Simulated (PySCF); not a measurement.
**What a change does: excited-state calculation on C$_{3}$H$_{8}$BrGeN**

System: C$_{3}$H$_{8}$BrGeN, SMILES [NH2][Ge@H]([Br])[CH]1CC1.
Method of run 1: TDDFT PBE0/6-31G*, vertical, gas phase, core orbitals frozen in the response (PySCF 2.14.0).

The geometry comes from this level: PBE0-D3(BJ)/def2-SVP. Text and figures count atoms from 1; the logs count them from 0 in places.

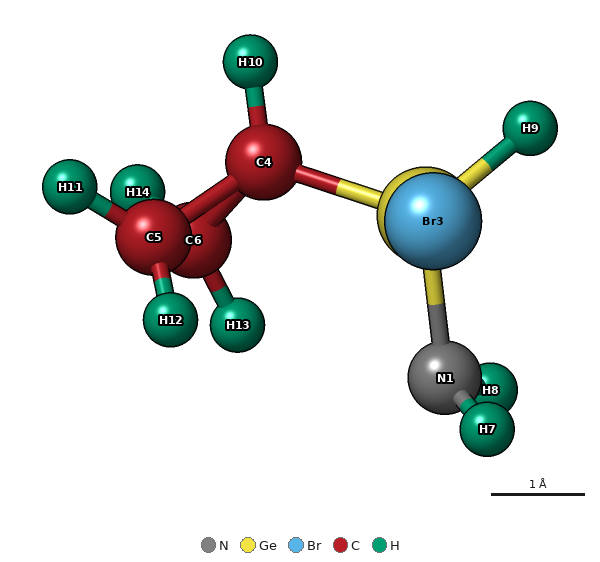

Figure 1. The structure as given in the input (ball-and-stick view, seen at a tilt; atoms are numbered from 1 in the order of the input). Sticks mark near contacts. Bond lengths as drawn: Br–Ge 2.32 Å, C–C 1.49 to 1.51 Å, C–Ge 1.92 Å, C–H 1.09 Å, Ge–H 1.54 Å, Ge–N 1.84 Å and H–N 1.02 Å.

Input, run 1:
```
{"job": {"kind": "uv", "xc": "PBE0", "basis": "6-31G*"}, "charge": 0, "multiplicity": 1}
N      2.512517    -0.095761     0.345746
Ge     1.473237     0.157801     1.836674
Br     1.859492    -1.741239     3.111019
C     -0.371333     0.174819     1.290862
C     -0.889806    -0.979652     0.476755
C     -0.688254     0.345954    -0.176429
H      3.281005    -0.742312     0.506314
H      2.888829     0.760037    -0.055359
H      1.871314     1.367436     2.708068
H     -1.070503     0.623465     2.003781
H     -1.908726    -1.318378     0.681659
H     -0.191550    -1.783644     0.224078
H      0.154169     0.431944    -0.869275
H     -1.563497     0.946878    -0.437493
```

The first line tells a small driver script what to run in PySCF; the rest is the geometry in Å.

Hardware: 1 CPU thread, shared host.

Output (run 1):
```
coarse grid: 55184 points
cycle   1  E = -4823.6303647800  dE = -9.996e-01  |g| = 6.292e-01  |ddm| = 3.491e+00
cycle   2  E = -4823.5751859708  dE =  5.518e-02  |g| = 8.284e-01  |ddm| = 1.317e+00
cycle   3  E = -4823.7071784100  dE = -1.320e-01  |g| = 6.293e-02  |ddm| = 7.788e-01
cycle   4  E = -4823.7079737381  dE = -7.953e-04  |g| = 3.327e-02  |ddm| = 1.001e-01
cycle   5  E = -4823.7082020953  dE = -2.284e-04  |g| = 5.213e-03  |ddm| = 3.296e-02
cycle   6  E = -4823.7082075287  dE = -5.433e-06  |g| = 1.453e-03  |ddm| = 7.313e-03
final grid: 113704 points
cycle   7  E = -4823.7081267691  dE =  6.982e-08  |g| = 1.689e-03  |ddm| = 3.884e-03
cycle   8  E = -4823.7081263644  dE =  4.047e-07  |g| = 2.134e-03  |ddm| = 4.044e-03
cycle   9  E = -4823.7081274232  dE = -1.059e-06  |g| = 1.889e-04  |ddm| = 2.222e-03
cycle  10  E = -4823.7081274316  dE = -8.364e-09  |g| = 2.533e-05  |ddm| = 2.155e-04
cycle  11  E = -4823.7081274317  dE = -1.382e-10  |g| = 6.540e-06  |ddm| = 2.579e-05
converged SCF energy = -4823.7081274317

Static polarisability (au): isotropic 76.517, principal 65.269 72.935 91.348

Singlet excitations
state   eV       nm        f      main configurations
  1   6.0918    203.5   0.00433   H->L 0.99
  2   6.4844    191.2   0.02407   H-1->L 0.94
  3   6.7466    183.8   0.01279   H-2->L 0.94
  4   6.8473    181.1   0.04965   H->L+1 0.93
  5   7.2843    170.2   0.01448   H-3->L 0.89
  6   7.5605    164.0   0.10905   H-4->L 0.83
  7   7.5914    163.3   0.00968   H-1->L+1 0.90
  8   7.9207    156.5   0.01241   H-2->L+1 0.78
  9   7.9934    155.1   0.04082   H->L+2 0.86
 10   8.1668    151.8   0.00238   H-3->L+1 0.93

Triplet excitations (Tamm-Dancoff, eV): 5.8799 6.0232 6.1830 6.2871
```

The input of run 2 differs as follows (lines with − go, lines with + come):
```diff
-"basis": "6-31G*"
+"basis": "def2-TZVP"
```

What does this change do to the results?

The total energy of run 2 is 420.9 kcal/mol lower, which measures the change of settings and not a stability. The HOMO goes from −7.35 to −7.58 eV. The LUMO goes from 0.13 to 0.04 eV. The dipole moment goes from 2.68 to 2.40 D. The lowest excitation goes from 6.09 to 6.25 eV. The strongest computed line goes from 7.56 to 7.81 eV (the strongest in each run, whichever transition that is). The number of SCF iterations is the same. The basis functions go from 136 to 268.

Output (run 2):
```
coarse grid: 55184 points
cycle   1  E = -4824.2839655794  dE = -1.014e+00  |g| = 8.502e-01  |ddm| = 2.884e+00
cycle   2  E = -4824.2028765817  dE =  8.109e-02  |g| = 1.102e+00  |ddm| = 1.418e+00
cycle   3  E = -4824.3767004135  dE = -1.738e-01  |g| = 1.034e-01  |ddm| = 9.377e-01
cycle   4  E = -4824.3785335623  dE = -1.833e-03  |g| = 4.060e-02  |ddm| = 1.252e-01
cycle   5  E = -4824.3788209125  dE = -2.874e-04  |g| = 1.054e-02  |ddm| = 4.491e-02
cycle   6  E = -4824.3788392394  dE = -1.833e-05  |g| = 2.262e-03  |ddm| = 1.029e-02
cycle   7  E = -4824.3788405337  dE = -1.294e-06  |g| = 3.827e-04  |ddm| = 2.248e-03
final grid: 113704 points
cycle   8  E = -4824.3788139619  dE = -1.466e-07  |g| = 4.591e-04  |ddm| = 4.803e-03
cycle   9  E = -4824.3788139221  dE =  3.976e-08  |g| = 6.046e-04  |ddm| = 9.108e-04
cycle  10  E = -4824.3788140100  dE = -8.792e-08  |g| = 4.301e-05  |ddm| = 4.829e-04
cycle  11  E = -4824.3788140104  dE = -3.429e-10  |g| = 1.131e-05  |ddm| = 4.187e-05
converged SCF energy = -4824.3788140104

Static polarisability (au): isotropic 89.092, principal 77.379 85.741 104.155

Singlet excitations
state   eV       nm        f      main configurations
  1   6.2460    198.5   0.00626   H->L 0.97
  2   6.5149    190.3   0.02202   H-1->L 0.94
  3   6.6960    185.2   0.05541   H->L+1 0.88
  4   6.7819    182.8   0.01184   H-2->L 0.90
  5   7.3418    168.9   0.00629   H-1->L+1 0.51, H-3->L 0.42
  6   7.4288    166.9   0.00749   H-3->L 0.48, H-1->L+1 0.42
  7   7.6005    163.1   0.08114   H-4->L 0.67, H-2->L+1 0.23
  8   7.7402    160.2   0.02944   H-2->L+1 0.48, H->L+2 0.25, H-4->L 0.13
  9   7.8053    158.8   0.09483   H->L+2 0.60, H-2->L+1 0.17
 10   7.9694    155.6   0.00055   H-3->L+1 0.92

Triplet excitations (Tamm-Dancoff, eV): 5.9563 6.0682 6.1433 6.3532
```

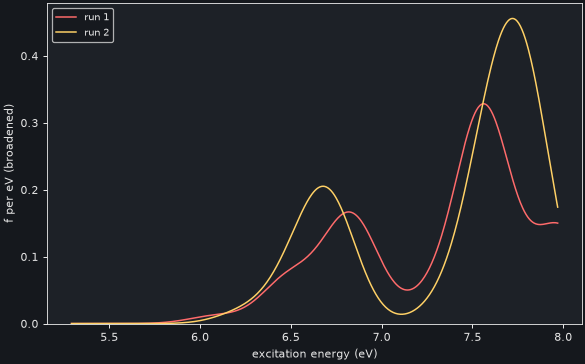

Figure 2. Absorption of the two runs from their computed states, each broadened by a Gaussian of 0.35 eV full width; the range ends where the shorter list of states ends.

The two runs side by side:

```tsv
quantity	run 1	run 2
outcome	converged	converged
total energy (hartree)	−4823.708127	−4824.378814
HOMO (eV)	−7.35	−7.58
LUMO (eV)	0.13	0.04
dipole moment (D)	2.68	2.40
lowest excitation (eV)	6.09	6.25
SCF iterations	11	11
strongest computed line (eV)	7.56	7.81
basis functions	136	268
wall time (shared host)	23 s	73 s
```

For both runs: Spin–orbit coupling is left out, which matters for the heavy atoms.
